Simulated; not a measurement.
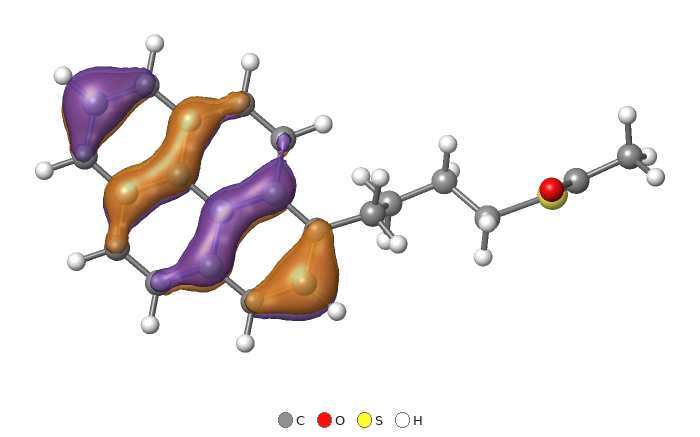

C₂₂H₂₀OS (SMILES CC(=O)SCCCCc1ccc2ccc3cccc4ccc1c2c34) (charge −1, doublet). The HOMO−1 (β) at ±0.1 Å⁻³ᐟ² (orange and purple are the two phases), seen across its widest extent.

Geometry: PBE-D4/def2-SVP; the highest occupied orbital lies above zero, a sign that basis and functional describe the outermost electron poorly.

The calculation used an electronic-structure code, UKS PBE0-D4/def2-TZVP.

Input

```
crystal:
  periodic: [false, false, false]
  atoms:
    - {symbol: C, position_ang: [6.834289, 2.886726, -2.914843]}
    - {symbol: C, position_ang: [5.830668, 1.973186, -2.246798]}
    - {symbol: O, position_ang: [5.653837, 1.922795, -1.031488]}
    - {symbol: S, position_ang: [4.895915, 0.982149, -3.447907]}
    - {symbol: C, position_ang: [3.731634, 0.133416, -2.325384]}
    - {symbol: C, position_ang: [2.282304, 0.593932, -2.502659]}
    - {symbol: C, position_ang: [1.272499, -0.229436, -1.689148]}
    - {symbol: C, position_ang: [1.424107, -0.123572, -0.157555]}
    - {symbol: C, position_ang: [0.330117, -0.834793, 0.601389]}
    - {symbol: C, position_ang: [0.566041, -2.109027, 1.146761]}
    - {symbol: C, position_ang: [-0.423122, -2.837489, 1.812775]}
    - {symbol: C, position_ang: [-1.737046, -2.303558, 1.962603]}
    - {symbol: C, position_ang: [-2.780373, -3.009146, 2.631322]}
    - {symbol: C, position_ang: [-4.052064, -2.467330, 2.768853]}
    - {symbol: C, position_ang: [-4.370351, -1.178785, 2.246790]}
    - {symbol: C, position_ang: [-5.669784, -0.598610, 2.375227]}
    - {symbol: C, position_ang: [-5.939463, 0.670346, 1.847434]}
    - {symbol: C, position_ang: [-4.948370, 1.403391, 1.183176]}
    - {symbol: C, position_ang: [-3.631944, 0.869824, 1.028393]}
    - {symbol: C, position_ang: [-2.588577, 1.576622, 0.365630]}
    - {symbol: C, position_ang: [-1.314568, 1.035881, 0.223785]}
    - {symbol: C, position_ang: [-0.983025, -0.255903, 0.735094]}
    - {symbol: C, position_ang: [-2.019122, -0.997076, 1.418447]}
    - {symbol: C, position_ang: [-3.336197, -0.437235, 1.564288]}
    - {symbol: H, position_ang: [7.823317, 2.775871, -2.419726]}
    - {symbol: H, position_ang: [6.525314, 3.948674, -2.783214]}
    - {symbol: H, position_ang: [6.938672, 2.681374, -3.998409]}
    - {symbol: H, position_ang: [3.827947, -0.957471, -2.510894]}
    - {symbol: H, position_ang: [4.119263, 0.352708, -1.306463]}
    - {symbol: H, position_ang: [2.013403, 0.543713, -3.580917]}
    - {symbol: H, position_ang: [2.213339, 1.667934, -2.219714]}
    - {symbol: H, position_ang: [1.341466, -1.301555, -1.980953]}
    - {symbol: H, position_ang: [0.245140, 0.088856, -1.965960]}
    - {symbol: H, position_ang: [2.406477, -0.545708, 0.145519]}
    - {symbol: H, position_ang: [1.462307, 0.955343, 0.120101]}
    - {symbol: H, position_ang: [1.576796, -2.542113, 1.042973]}
    - {symbol: H, position_ang: [-0.199618, -3.831542, 2.232899]}
    - {symbol: H, position_ang: [-2.554601, -4.007227, 3.043397]}
    - {symbol: H, position_ang: [-4.843293, -3.031714, 3.290478]}
    - {symbol: H, position_ang: [-6.455641, -1.168434, 2.897221]}
    - {symbol: H, position_ang: [-6.950003, 1.099965, 1.957291]}
    - {symbol: H, position_ang: [-5.168064, 2.401820, 0.771363]}
    - {symbol: H, position_ang: [-2.809105, 2.578132, -0.040563]}
    - {symbol: H, position_ang: [-0.540522, 1.625045, -0.290645]}
basis:
  gaussian: {orbitals: def2-TZVP, fitting: {mean_field: def2-universal-jkfit}, initial_orbitals: start.molden}
total_charge: -1
magnetization: {spin_polarized: true, initial_magnetization: 1}
hamiltonian: {xc: pbe0, dispersion: d4}
scf: {omitted_lower_state_checks: [starts]}
output: {orbitals: {seedname: orbitals}}
```

Run with:

```sh
dft run in.yaml --threads 2 --pin off --events-out ev --progress --plain --max-ram 32768MiB --backend cuda --devices 0, --max-vram 18GiB
```

Describe this orbital and give its energy.

Answer. Its weight (Hirshfeld) is mainly on C10 (15 %), C17 (15 %), C23 (5 %), C24 (5 %), C12 (5 %) and C15 (5 %). Its energy is −2.87 eV.

The PBE0-D4/def2-TZVP single point behind this (44 atoms in its input) took 21 s of wall time on one NVIDIA H100 GPU, with 2 threads of AMD EPYC 7R13. The host and GPU were shared, so the time is rough. The program was a development build.
